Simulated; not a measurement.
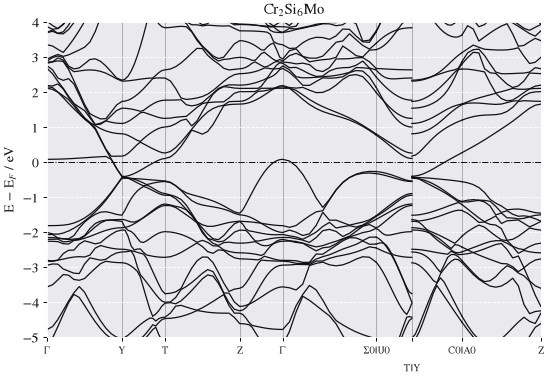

Describe the figure.

Band structure of Cr₂Si₆Mo, space group Fmmm, 9 atoms in the cell. Method: DFT r2SCAN, scalar-relativistic, plane waves, PAW, no spin polarisation, 10×10×10 k mesh, 500 eV cutoff, Gaussian smearing of 0.1 eV. Energies are counted from the Fermi level.

A metal: 2 bands cross the Fermi level along this path. The last band that the electron count would fill rises to 0.16 eV above the Fermi level between Γ and Y, leaving holes there, and the next band dips to 0.41 eV below it between Y and T, holding electrons: an overlap of 0.57 eV. At Γ the nearest levels lie 1.81 eV below and 0.08 eV above the Fermi level.

The run has no spin polarisation, so a magnetic state may lie lower. The structure is an invented one, so it need not be a known or stable phase.

Timing: the r2SCAN single point behind this (9 atoms in its input) took 55 s of wall time on 4 threads of Intel Xeon 6975P-C (Granite Rapids), with a peak memory of 2 GiB. The host was shared with other jobs. The program was a development build.
